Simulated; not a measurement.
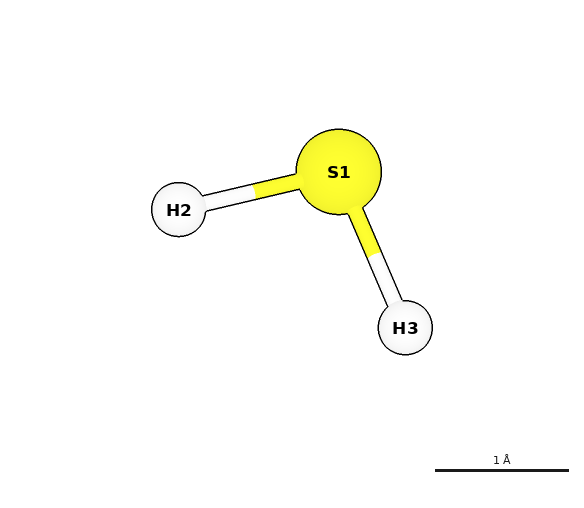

Computed geometry: PBE0-D4/def2-TZVP optimisation.

Give the bond lengths.

| bond | length (Å) |
| --- | --- |
| S1–H2 | 1.341 |
| S1–H3 | 1.341 |

Run time: a run of the PBE0-D4/def2-TZVP relaxation behind this (3 atoms in its input) took 0.7 s on 4 threads of Arm Neoverse V2. The host was shared, so the time is rough. The program was a development build.
